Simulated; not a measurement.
```xyz
10

C     1.6486   -0.1061   -0.0012
Ga   -2.6278   -0.2390   -1.6377
N    -0.9371   -1.0398   -1.2903
Si   -0.0261   -0.9477    0.1952
H     2.2930   -0.6690   -0.6967
H     2.1736   -0.0424    0.9665
H     1.5293    0.9143   -0.3995
H     0.1997   -2.2945    0.8124
H    -0.5114   -1.5937   -2.0372
H    -0.8785   -0.1500    1.1341
```

Geometry: B3LYP-D3(BJ)/def2-SVP.

These are results of an electronic-structure code, isolated molecule in a Gaussian basis; Kohn-Sham density functional theory, functional PBE0, not measurements.

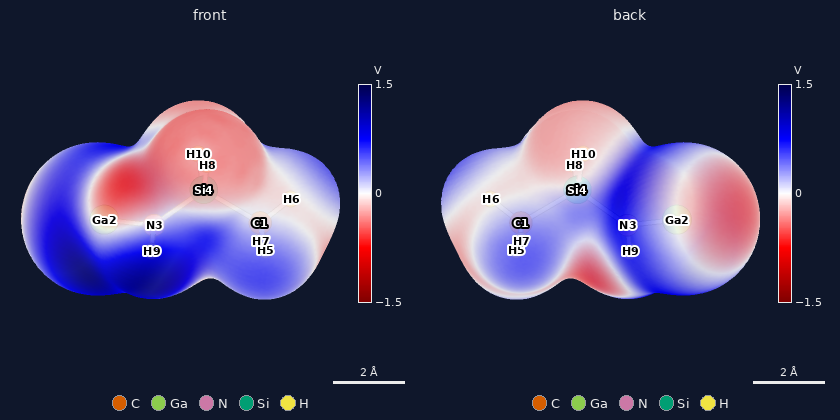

CH6GaNSi. The electrostatic potential painted on the density surface at 0.001 e/bohr³, seen from the front and from behind; the colour scale runs from red (negative) to blue (positive).

Q: Where is the surface potential most negative and most positive?

A: The most negative region (about −0.6 V, or −14 kcal/mol for a unit charge) lies over N3, the most positive (about +1.2 V, or +28 kcal/mol for a unit charge) over Ga2 and H9.

Q: How polar is the molecule by this calculation?

A: Its dipole moment is 1.14 D.

Time and hardware: the run behind this (10 atoms in its input) took 16 s of wall time on 2 threads of Intel Xeon at 2.5 GHz (Skylake/Cascade Lake). Command: `dft run input.yaml --threads 2 --pin off --max-ram 4350MiB --events-out events.jsonl --progress --plain --runs-dir runs`. The host was shared with other jobs. The program was a development build.
